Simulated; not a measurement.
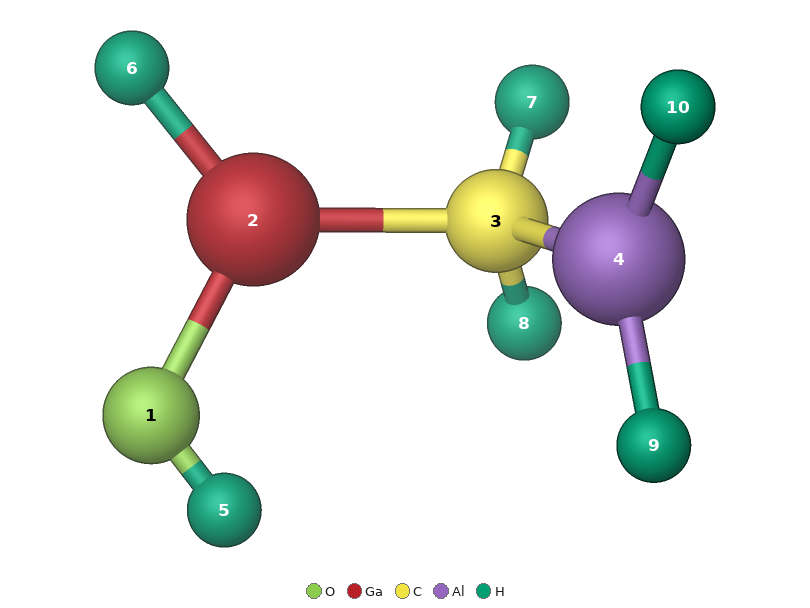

The atoms are numbered. Computed geometry: PBE0-D4/def2-TZVP optimisation. No frequency run is at hand to confirm it as a minimum.

Estimate the angles Ga2–O1–H5, O1–Ga2–C3, O1–Ga2–H6, C3–Ga2–H6, Ga2–C3–Al4, Ga2–C3–H7, Ga2–C3–H8, Al4–C3–H7, Al4–C3–H8, C3–Al4–H9, C3–Al4–H10.

| angle | degrees |
| --- | --- |
| Ga2–O1–H5 | 114.5 |
| O1–Ga2–C3 | 117.8 |
| O1–Ga2–H6 | 113.5 |
| C3–Ga2–H6 | 128.7 |
| Ga2–C3–Al4 | 114.7 |
| Ga2–C3–H7 | 107.3 |
| Ga2–C3–H8 | 105.7 |
| Al4–C3–H7 | 111.0 |
| Al4–C3–H8 | 108.3 |
| C3–Al4–H9 | 119.1 |
| C3–Al4–H10 | 120.5 |

Timing: the PBE0-D4/def2-TZVP relaxation behind this (10 atoms in its input) took 98 s on 4 threads of Arm Neoverse N1. The host was shared with other jobs. The program was a development build.
